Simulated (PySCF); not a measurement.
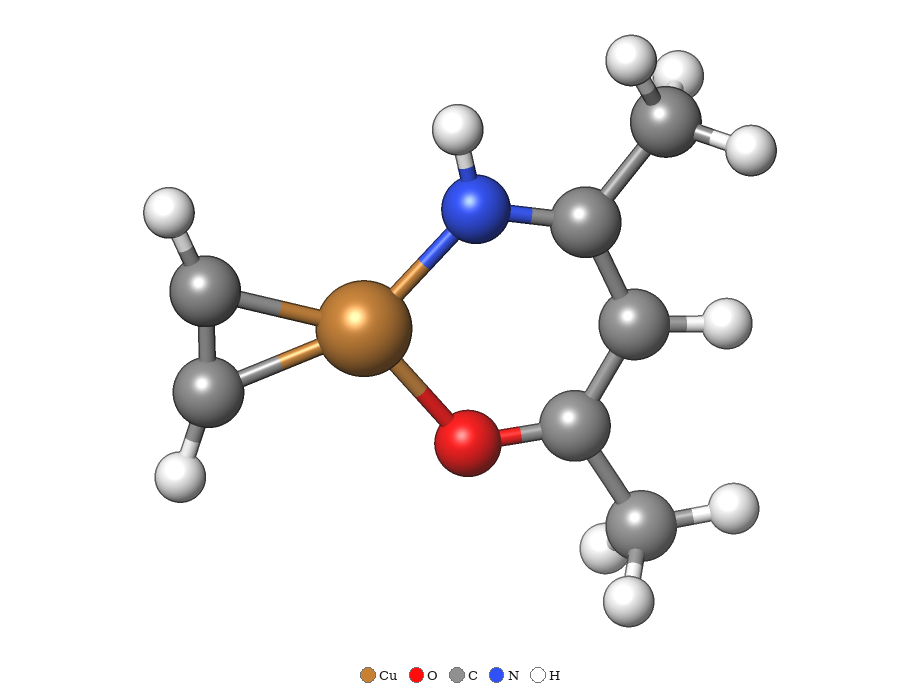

A metal compound. The species is neutral and a spin singlet. The geometry was computed by an optimisation with PBE0-D3(BJ)/def2-SVP. No frequency run is at hand to confirm it as a minimum.

What is the coordination number of the metal, and which atoms bind to it?

Answer. Cu binds 4 atoms: 1 O at 1.93 Å, 1 N at 1.92 Å, 2 C at 1.95 Å.

Give the formal oxidation state and the d-electron count.

Answer. Cu(I), d¹⁰, counting the ligands as closed-shell ions or neutral donors.

Run time: the PBE0-D3(BJ)/def2-SVP geometry optimisation behind this (20 atoms in its input) took 3.9 min (wall time) on 2 threads of Intel Xeon 6975P-C, with a peak memory of 1.2 GiB. The host was shared, so the time is rough.
